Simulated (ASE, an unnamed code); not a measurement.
Below: the Lowdin charge (valence less population) of h-BN/1T-TaS2 heterobilayer.

Computed with the unnamed code: Kohn-Sham DFT, PBE+D4, PAW (set soft_2), plane waves. Settings: cutoff 420 eV, 2×2×1 k-mesh, Fermi-Dirac occupations, smearing width 0.025 eV, threads 4, repeats 1×1×1. This run has no spin polarisation although its electron count is odd. The program's warnings: xc potential rough in thin density. 14 levels are partly filled, by over 2 % (on the run's k-points): no clear gap opens at this level. Levels of broken or missing bonds inside a gap of the host would look the same. Beside vacuum, support functions can miss their usual error bounds without a warning. The electron count is odd and the run has no spin polarisation.

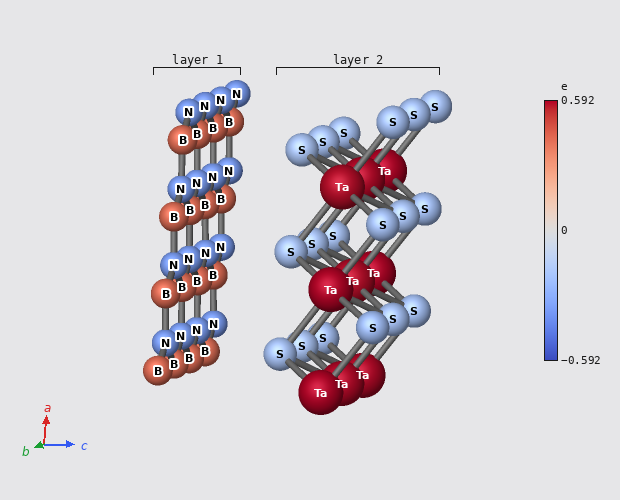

Atoms coloured by Lowdin charge (valence less population).

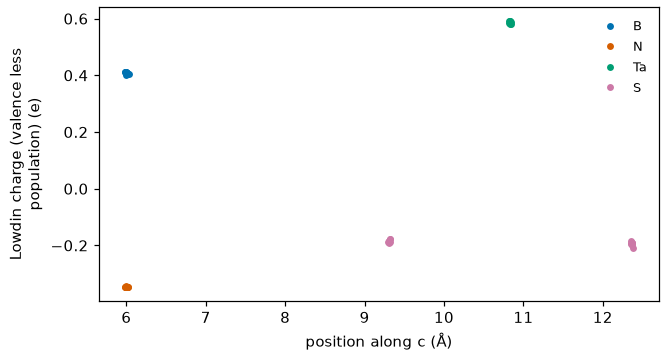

Lowdin charge (valence less population) along the cell.

Describe the result.

Electrons move towards the most electronegative element, N, which turns negative. Of the Lowdin charge (valence less population) by atom, the largest in size is 0.592 e, on Ta48; means by element: B 0.408, N -0.346, Ta 0.587, S -0.189.

These charges lack the spilled electrons, 0.049 e an atom on average. Lowdin charge (valence less population) by element, in e:

```tsv
element	atoms	mean	spread (r.m.s.)	least	largest
B	16	0.408	0.003	0.403	0.412
N	16	-0.346	0.001	-0.347	-0.345
Ta	9	0.587	0.005	0.579	0.592
S	18	-0.189	0.007	-0.210	-0.177
```

The atoms farthest from the mean of their element:

```tsv
atom	x, y, z (Å)	Lowdin charge (valence less population) (e)
S50	-2.49, 8.41, 12.38	-0.210
S37	4.22, 6.47, 9.32	-0.177
S43	-0.81, 3.59, 9.31	-0.177
S53	4.22, 2.59, 12.37	-0.198
Ta54	0.87, 4.55, 10.84	0.579
S58	4.22, 0.66, 9.31	-0.183
Ta48	-4.17, 7.44, 10.83	0.592
S52	2.54, 3.58, 9.31	-0.183
```

Wall times in the study that this comes from, which may hold more runs than are used here (Ta9B16S18N16, 59 atoms), on shared hosts:

| program | run | level | k-mesh | cutoff | hardware | wall time |
| --- | --- | --- | --- | --- | --- | --- |
| ASE | building the cell | – | – | – | 1 thread of Intel Xeon at 2.80GHz (Skylake/Cascade Lake) | 3.6 s |
| unnamed code | SCF and DOS | PBE+D4 | 2×2×1 | 420 eV | 4 threads of Arm Neoverse V2 | 3.7 min |
| unnamed code | SCF and DOS (altered settings) | PBE+D4 | 1×1×1 | 420 eV | 4 threads of Arm Neoverse V2 | 15 s |
| unnamed code | SCF and DOS | PBE+D4 | 2×2×1 | 600 eV | 4 threads of Arm Neoverse V2 | 1.9 min |
| unnamed code | SCF and DOS | PBE+D4 | 2×2×1 | 350 eV | 4 threads of Arm Neoverse V2 | 50 s |
| unnamed code | SCF and DOS | revPBE+D4 | 2×2×1 | 420 eV | 4 threads of Arm Neoverse V2 | 64 s |
| unnamed code | SCF | PBE+D4, medium-accuracy support functions | 2×2×1 | 420 eV | 4 threads of Arm Neoverse V2 | 92 s |
| unnamed code | SCF and DOS | PBE+D3(BJ) | 2×2×1 | 420 eV | 4 threads of Arm Neoverse V2 | 62 s |

[Logs are printed without paths, hosts, clocks, repeated set-up lines and the standing remarks that a program may print on its own settings, such as how far it seeks lower states.]

[Hosts, paths, dates, database ids (printed as entryN), source tags and the programs' standing remarks are cut or masked in the printed files.]
